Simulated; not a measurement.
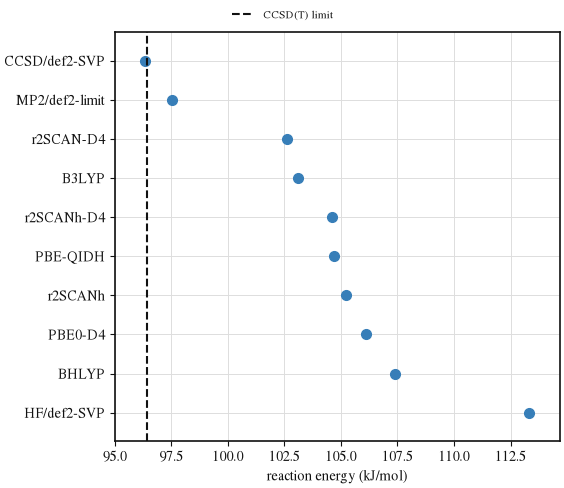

Electronic reaction energy of InH₂SeF ([F][InH][SeH]) + CH₅N (CN) → CH₅FInN (C[NH][InH][F]) + H₂Se ([SeH2]) (SMILES in brackets) at several levels (functionals in def2-TZVPP unless a basis is named), isolated molecules at PBE0-D4 triple-zeta geometries, minima by their frequencies, no zero-point or thermal terms. The line is frozen-core CCSD(T) at the basis limit (MP2 extrapolated from triple and quadruple zeta, plus CCSD(T) less MP2 in a smaller set). PBE-QIDH holds a correlation term that converges slowly with the basis, so part of the distance to the limit is basis error. No dispersion term is added to B3LYP, PBE-QIDH, r2SCANh and BHLYP. The distance of CCSD/def2-SVP and HF/def2-SVP to the limit includes basis error. Core potentials past Kr.

### What do zero-point energy and temperature add?

Zero-point change −13.1 kJ/mol; at 298.15 K and 1 bar the CCSD(T) limit plus thermal terms gives an enthalpy of reaction of 85.2 and a free energy of 86.5 kJ/mol (harmonic PBE0-D4 modes, ideal gas).

### Which level comes closest to the line (CCSD(T) limit), and which misses most?

Closest CCSD/def2-SVP (96.4 kJ/mol), against 96.4 kJ/mol; farthest HF/def2-SVP (113.3 kJ/mol).

Known limits of this run: no scalar relativity up to krypton; outer-core shells are correlated without core-valence functions, which makes the correlated values less sure; spin-orbit coupling is left out, and with In it can shift these values; one conformer of each flexible molecule.
